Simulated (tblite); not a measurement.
## Frequency calculation of C₃H₈BO₂

C₃H₈BO₂, multiplicity 2, computed with GFN2-xTB harmonic vibrations, gas phase (tblite 0.8.0).

It belongs to a series of runs on one base structure; here: X = H replaced by B(OMe)2.

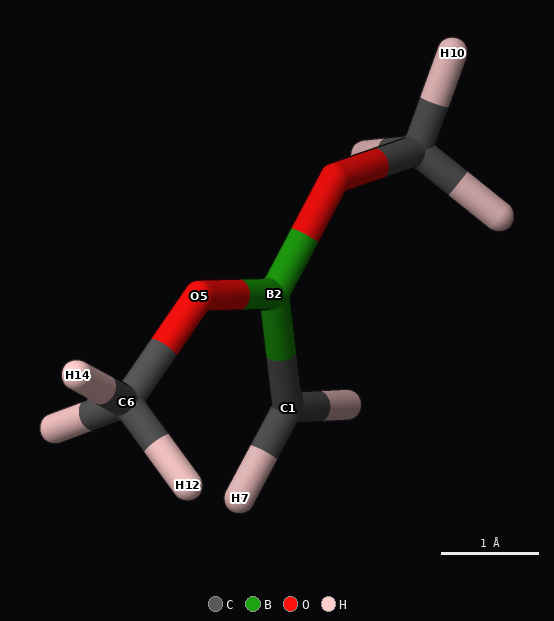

Figure 1. The input geometry (stick view, seen at a tilt; atoms are numbered from 1 in the order of the input). Bond lengths as drawn: B–C 1.54 Å, B–O 1.37 Å, C–H 1.08 to 1.10 Å and C–O 1.40 Å.

**Input file**
```
{"job": {"kind": "ir", "xc": "GFN2-xTB", "basis": "xTB"}, "charge": 0, "multiplicity": 2}
C     -0.055310    -1.309147     0.104619
B      0.009767     0.222753    -0.021692
O     -1.059595     1.010195    -0.352718
C     -2.343402     0.512751    -0.613402
O      1.144661     0.959220     0.184258
C      2.381707     0.403396     0.536251
H      0.797133    -1.914651     0.360066
H     -0.957163    -1.875005    -0.054140
H     -2.760453     0.006433     0.263414
H     -2.976253     1.364980    -0.865785
H     -2.338673    -0.188312    -1.454584
H      2.745589    -0.282484    -0.235442
H      2.321241    -0.137365     1.486270
H      3.090072     1.226763     0.640720
```

The first line tells a small driver script what to run in tblite; the rest is the geometry in Å.

Machine: 1 CPU thread, shared host.

Run as:
```bash
OMP_NUM_THREADS=1 python <driver script> task.json out
```

**The program's output**
```
mode    cm-1     km/mol
  1     102.4      0.03
  2     110.2      1.10
  3     118.0      5.96
  4     168.0      0.00
  5     188.8      3.41
  6     247.4      0.01
  7     254.7      4.27
  8     420.1      4.25
  9     424.6      9.38
 10     437.7      7.02
 11     667.0     93.60
 12     748.4     22.25
 13     788.3      0.57
 14    1022.6      0.01
 15    1104.5     93.14
 16    1124.6      0.01
 17    1128.4      1.79
 18    1147.7      1.30
 19    1153.0      4.69
 20    1227.9    664.34
 21    1238.3    135.01
 22    1411.2      2.86
 23    1411.2      2.92
 24    1417.8     15.43
 25    1479.6      0.25
 26    1480.2      9.28
 27    1483.0      1.61
 28    1485.4      1.53
 29    2917.1     36.87
 30    2920.0     59.04
 31    2930.7     44.37
 32    2933.8     44.83
 33    2986.1     34.73
 34    2986.9     15.51
 35    3108.6     13.64
 36    3139.8     35.59
```

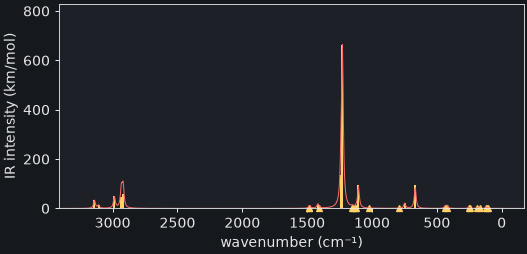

Figure 2. Harmonic infrared spectrum, unscaled: sticks (degenerate modes added up, dark ones marked on the axis) with a Lorentzian envelope of 16 cm⁻¹ full width, scaled to the tallest stick. 36 modes from 102 to 3140 cm⁻¹, none imaginary. The strongest line is at 1228 cm⁻¹ (664 km/mol).

**Results in brief**

- outcome: converged
- total energy: −540.0366 eV
- zero-point energy: 68.4970 kcal/mol
- peak memory: 0.18 GiB

Cost: the GFN2-xTB harmonic vibrations run behind this (14 atoms in its input) took 0.23 s of wall time on one thread of Arm Neoverse V2. The machine was shared with other jobs, which can slow a run.
